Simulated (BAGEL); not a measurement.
# C2H5OS (SMILES [CH2]S(C)=O) at ROHF/6-31G(d) (density fitting with qzvpp-jkfit, spherical functions)

What is the energy change on altering one bond length of C2H5OS at ROHF/6-31G* (density fitting with qzvpp-jkfit, spherical functions)? 

The results are computed with BAGEL 1.2.2.

25 further runs of the same task are left out: 25 set aside as unsound or not needed.

## 1. The structure to begin with

C2H5OS: 9 atoms, total charge 0, spin state doublet. SMILES: `[CH2]S(C)=O`. The coordinates come from a PBE0-D4/def2-TZVP relaxation.

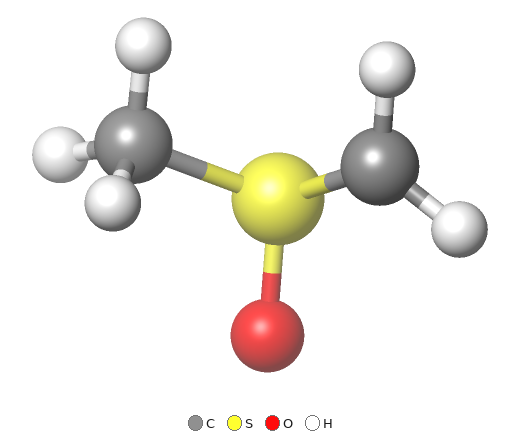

The structure, seen from a chosen angle (carbon grey, sulfur yellow, oxygen red, hydrogen white).

## 2. The energy at ROHF/6-31G(d) (density fitting with qzvpp-jkfit, spherical functions)

job.json reads:

```json
{ "bagel": [

{
  "title": "molecule",
  "basis": "6-31gs.json",
  "df_basis": "qzvpp-jkfit",
  "angstrom": true,
  "geometry": [
    { "atom": "C", "xyz": [      -0.435600,       1.273000,      -0.614000 ] },
    { "atom": "S", "xyz": [      -0.530000,      -0.435300,      -0.630700 ] },
    { "atom": "C", "xyz": [       0.396300,      -0.797600,       0.874600 ] },
    { "atom": "O", "xyz": [       0.203300,      -1.003000,      -1.776700 ] },
    { "atom": "H", "xyz": [      -0.408000,       1.758800,      -1.581300 ] },
    { "atom": "H", "xyz": [      -0.841600,       1.794000,       0.245400 ] },
    { "atom": "H", "xyz": [      -0.072700,      -0.290100,       1.718200 ] },
    { "atom": "H", "xyz": [       1.425600,      -0.468400,       0.735600 ] },
    { "atom": "H", "xyz": [       0.351100,      -1.877700,       1.012200 ] }
  ]
},

{ "title": "rohf", "nopen": 1 },

{ "title": "print", "file": "orbitals.molden", "orbitals": true }

]}
```

The basis set 6-31G* is read from a file made from the Basis Set Exchange's data (not shown).

Launch:

```bash
BAGEL_NUM_THREADS=1 BAGEL job.json > job.out
```

The log of the run:

```text
* using 1 threads per process

  ===============================================================
  ===============================================================

  *** Geometry ***

  { "atom" : "C", "xyz" : [     -0.823165,      2.405621,     -1.160292 ] },
  { "atom" : "S", "xyz" : [     -1.001555,     -0.822598,     -1.191850 ] },
  { "atom" : "C", "xyz" : [      0.748898,     -1.507246,      1.652754 ] },
  { "atom" : "O", "xyz" : [      0.384181,     -1.895395,     -3.357476 ] },
  { "atom" : "H", "xyz" : [     -0.771008,      3.323650,     -2.988224 ] },
  { "atom" : "H", "xyz" : [     -1.590394,      3.390169,      0.463739 ] },
  { "atom" : "H", "xyz" : [     -0.137383,     -0.548210,      3.246927 ] },
  { "atom" : "H", "xyz" : [      2.693994,     -0.885148,      1.390083 ] },
  { "atom" : "H", "xyz" : [      0.663483,     -3.548339,      1.912781 ] },

  Number of auxiliary basis functions:      445

  Since a DF basis is specified, we compute 2- and 3-index integrals:
    o Being stored without compression. Storage requirement is 0.017 GB

  Number of basis functions:       70
  Number of electrons      :       41

    * METHOD: MOLECULE                             0.28

  *** Open-shell HF ***

  === Nuclear Repulsion ===
   176.2726952371

      * DIIS with orbital gradients will be used.

  === ROHF iteration (6-31gs.json) ===
      0       -550.64058328          0.04534592           0.10
      1       -550.75526824          0.03542919           0.10
      2       -550.81191131          0.02711531           0.10
      3       -550.88992712          0.00199018           0.10
      4       -550.89228771          0.00118061           0.10
      5       -550.89333076          0.00059749           0.10
      6       -550.89372856          0.00019535           0.10
      7       -550.89391570          0.00007721           0.10
      8       -550.89395403          0.00003374           0.10
      9       -550.89395690          0.00001124           0.10
     10       -550.89395664          0.00000491           0.10
     11       -550.89395738          0.00000259           0.10
     12       -550.89395735          0.00000089           0.10
     13       -550.89395748          0.00000038           0.10
     14       -550.89395752          0.00000015           0.10
     15       -550.89395753          0.00000006           0.10
     16       -550.89395755          0.00000003           0.11
     17       -550.89395755          0.00000001           0.10
     18       -550.89395755          0.00000001           0.10
    * SCF iteration converged.

    * S^2 (ROHF) is 0.7500

    * Permanent dipole moment:
           (    0.342837,    -0.906159,    -1.446969) a.u.

    * METHOD: ROHF                                 2.09

    * METHOD: PRINT                                0.01

  ===============================================================
```

Wall time 2.6 s (1 thread of Intel Xeon Platinum 8259CL at 2.50GHz (Skylake/Cascade Lake), shared host); peak memory 0.094 GiB.

## 3. The distorted shape, same level

input.json reads:

```json
{ "bagel": [

{
  "title": "molecule",
  "basis": "6-31gs.json",
  "df_basis": "qzvpp-jkfit",
  "angstrom": "true",
  "geometry": [
    { "atom": "C", "xyz": [      -0.898732,       1.454143,      -1.366621 ] },
    { "atom": "S", "xyz": [      -0.993132,      -0.254157,      -1.383321 ] },
    { "atom": "C", "xyz": [       0.396300,      -0.797600,       0.874600 ] },
    { "atom": "O", "xyz": [      -0.259832,      -0.821857,      -2.529321 ] },
    { "atom": "H", "xyz": [      -0.871132,       1.939943,      -2.333921 ] },
    { "atom": "H", "xyz": [      -1.304732,       1.975143,      -0.507221 ] },
    { "atom": "H", "xyz": [      -0.072700,      -0.290100,       1.718200 ] },
    { "atom": "H", "xyz": [       1.425600,      -0.468400,       0.735600 ] },
    { "atom": "H", "xyz": [       0.351100,      -1.877700,       1.012200 ] }
  ]
},

{ "title": "rohf", "nopen": 1 },

{ "title": "print", "file": "orbitals.molden", "orbitals": "true" }

]}
```

The basis set 6-31G* is read from a file made from the Basis Set Exchange's data (not shown).

Launch:

```bash
BAGEL_NUM_THREADS=1 BAGEL input.json > input.out
```

The log of the run:

```text
* using 1 threads per process

  ===============================================================
  ===============================================================

  *** Geometry ***

  { "atom" : "C", "xyz" : [     -1.698357,      2.747932,     -2.582539 ] },
  { "atom" : "S", "xyz" : [     -1.876747,     -0.480287,     -2.614098 ] },
  { "atom" : "C", "xyz" : [      0.748898,     -1.507246,      1.652754 ] },
  { "atom" : "O", "xyz" : [     -0.491011,     -1.553085,     -4.779724 ] },
  { "atom" : "H", "xyz" : [     -1.646201,      3.665961,     -4.410471 ] },
  { "atom" : "H", "xyz" : [     -2.465586,      3.732479,     -0.958509 ] },
  { "atom" : "H", "xyz" : [     -0.137383,     -0.548210,      3.246927 ] },
  { "atom" : "H", "xyz" : [      2.693994,     -0.885148,      1.390083 ] },
  { "atom" : "H", "xyz" : [      0.663483,     -3.548339,      1.912781 ] },

  Number of auxiliary basis functions:      445

  Since a DF basis is specified, we compute 2- and 3-index integrals:
    o Being stored without compression. Storage requirement is 0.017 GB

  Number of basis functions:       70
  Number of electrons      :       41

    * METHOD: MOLECULE                             0.27

  *** Open-shell HF ***

  === Nuclear Repulsion ===
   158.4076613705

      * DIIS with orbital gradients will be used.

  === ROHF iteration (6-31gs.json) ===
      0       -550.56112365          0.04576122           0.10
      1       -550.63479184          0.04085751           0.10
      2       -550.68331553          0.03477376           0.10
      3       -550.81462254          0.00298866           0.10
      4       -550.81947567          0.00240608           0.10
      5       -550.82301925          0.00137991           0.10
      6       -550.82538394          0.00042492           0.10
      7       -550.82617624          0.00016335           0.10
      8       -550.82626552          0.00009871           0.10
      9       -550.82623221          0.00004479           0.10
     10       -550.82623218          0.00002111           0.10
     11       -550.82624228          0.00001208           0.10
     12       -550.82624496          0.00000699           0.10
     13       -550.82624556          0.00000231           0.10
     14       -550.82624374          0.00000146           0.10
     15       -550.82624389          0.00000079           0.10
     16       -550.82624384          0.00000022           0.11
     17       -550.82624398          0.00000012           0.10
     18       -550.82624399          0.00000008           0.10
     19       -550.82624399          0.00000004           0.10
     20       -550.82624398          0.00000002           0.10
     21       -550.82624398          0.00000001           0.10
    * SCF iteration converged.

    * S^2 (ROHF) is 0.7500

    * Permanent dipole moment:
           (    0.568556,    -0.779841,    -1.069375) a.u.

    * METHOD: ROHF                                 2.37

    * METHOD: PRINT                                0.01

  ===============================================================
```

Wall time 2.9 s (1 thread of Intel Xeon Platinum 8259CL at 2.50GHz (Skylake/Cascade Lake), shared host); peak memory 0.093 GiB.

## 4. Results

Level: ROHF/6-31G* (density fitting with qzvpp-jkfit, spherical functions).

```
                                                         quantity          value
                                        first shape: total energy  -550.89396 Eh
                                       first shape: dipole moment         4.43 D
                                                first shape: ⟨S²⟩          0.750
                                    distorted shape: total energy  -550.82624 Eh
                                   distorted shape: dipole moment         3.66 D
                                            distorted shape: ⟨S²⟩          0.750
energy change with the S2–C3 bond stretched from 1.804 to 2.706 Å       1.843 eV
```

With the S2–C3 bond stretched from 1.804 to 2.706 Å the energy rises by 1.84 eV (178 kJ/mol). The first shape isn't relaxed at this level, so the change isn't measured from a minimum.
